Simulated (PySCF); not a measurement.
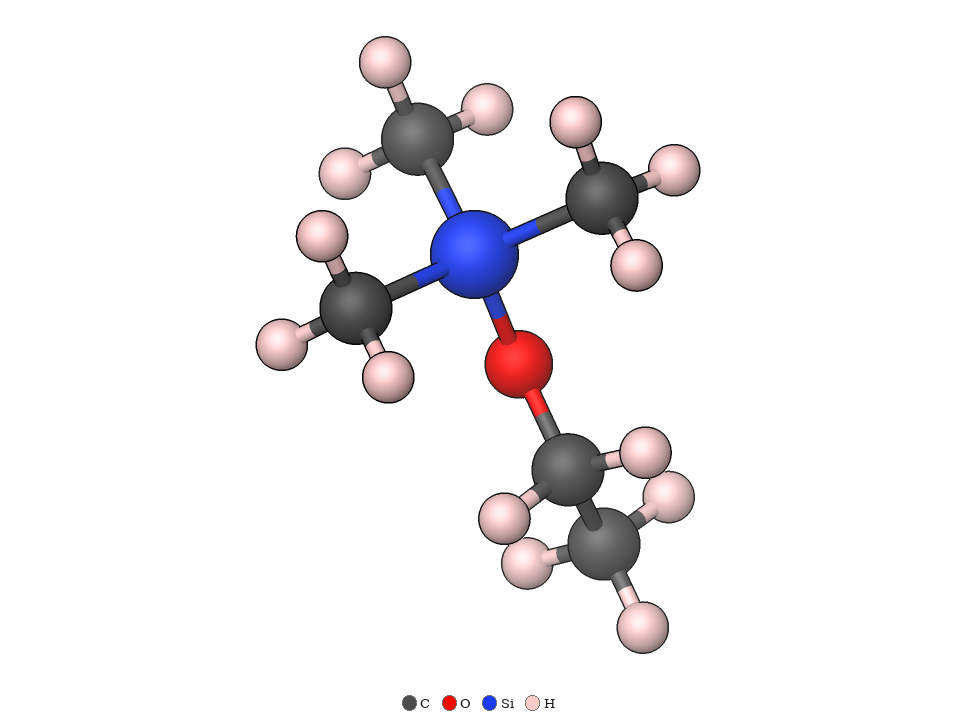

Source: calculation with PySCF.

Ball-and-stick drawing of a structure.

Describe the molecule.

The molecule is C₅H₁₄OSi. Its SMILES string is `CCO[Si](C)(C)C`. It has no ring. Among its groups: Si–O bond. Coordination: 5 C tetrahedral; 1 O bent; 1 Si tetrahedral.

The PBE0-D3(BJ)/def2-SVP geometry optimisation behind this (21 atoms in its input) took 2 min (wall time) on one thread (processor not recorded).
